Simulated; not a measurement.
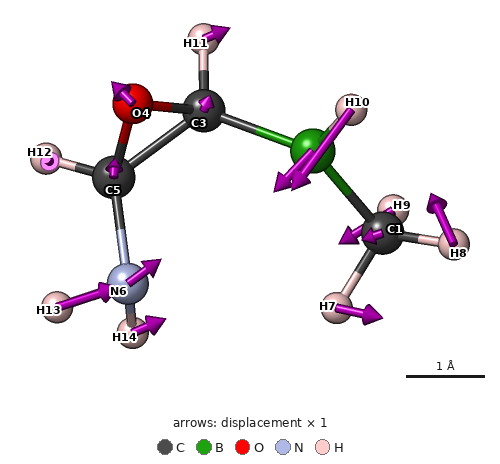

A relaxation of C3H8BNO. The starting structure is drawn; purple arrows show the displacements, at their true length. The two geometries are superimposed by the best rigid fit.

The picture is a ball-and-stick view, seen face on.

The run prepares the start of a later molecular dynamics calculation, from a guessed geometry.

Level of theory: RKS r2SCAN-D4/STO-3G. (no spin polarisation; force threshold 0.02 eV/Å; at most 40 steps)

Question: Which element moves most?

Answer: Hydrogen: up to 1.35 Å, against 0.76 Å for boron.

Question: What did the optimiser do to the structure, and how much energy did it gain?

Answer: An H atom moves most after the best rigid fit: 1.35 Å. By element the largest moves are H 1.35 Å, B 0.76 Å, N 0.55 Å, O 0.45 Å, C 0.30 Å. Among the contacts that change: B–N 2.956 → 1.696 Å, C–O 1.413 → 1.518 Å, C–N 1.476 → 1.565 Å, C–H 1.046 → 1.100 Å. New bonds form, among them: B–N (2.96 → 1.70 Å). Bond angles that change, for instance: B–C–C 121.2° → 92.6°, C–C–N 116.7° → 94.2°, B–C–H 118.1° → 135.1°. Among other motions, torsion angles change about C–N by about 25°. Over 20 accepted moves (23 points after the start) the energy falls by 1.980 eV. The largest force component goes from 4.3 to 0.0095 eV/Å. The line search rejected the trial steps at points 12, 20, 22 of the run, counted from 0.

Limits of the set-up: STO-3G is a minimal basis, so the numbers are rough.

Run time: the r2SCAN-D4/STO-3G relaxation behind this (14 atoms in its input) needed 81 s (wall time) on one thread of Arm Neoverse V2, with a peak memory of 0.14 GiB. Command: `dft run input.yaml --threads 1 --pin off --max-ram 2048MiB --backend cpu --events-out ev --progress --plain --runs-dir out`. The host was shared, so the time is rough. The program was a development build.
